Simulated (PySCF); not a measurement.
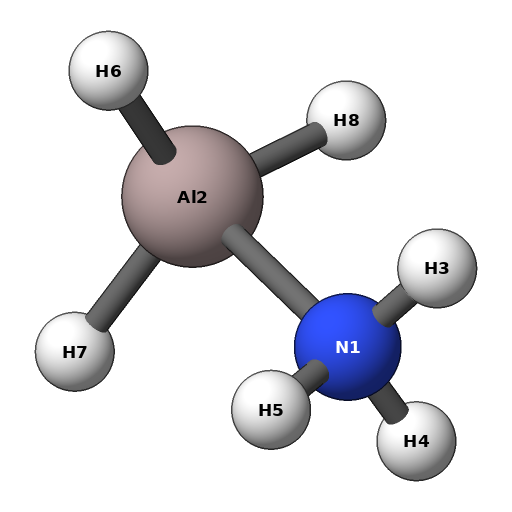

The questions are on isotropic NMR shieldings of the H atoms. The computed structure is the end point of a GFN2-xTB optimisation. No frequency run is at hand to confirm it as a minimum. Method: GIAO PBE0/pcSseg-1 NMR shielding, non-relativistic, gas phase (PySCF 2.14.0).

Give the isotropic NMR shieldings of the H atoms atom by atom.

```json
{"atom": "H3", "σ (ppm)": "29.63"}
{"atom": "H4", "σ (ppm)": "29.63"}
{"atom": "H5", "σ (ppm)": "29.63"}
{"atom": "H6", "σ (ppm)": "27.62"}
{"atom": "H7", "σ (ppm)": "27.62"}
{"atom": "H8", "σ (ppm)": "27.61"}
```

The geometry is semi-empirical. Around Al such bond lengths and angles can be off by a tenth of an ångström or more and by several degrees, and values that hang on the shape move with them.

Time and hardware: the PBE0/pcSseg-1 NMR shielding run behind this (8 atoms in its input) needed 3.2 s of wall time on one thread (processor not recorded).
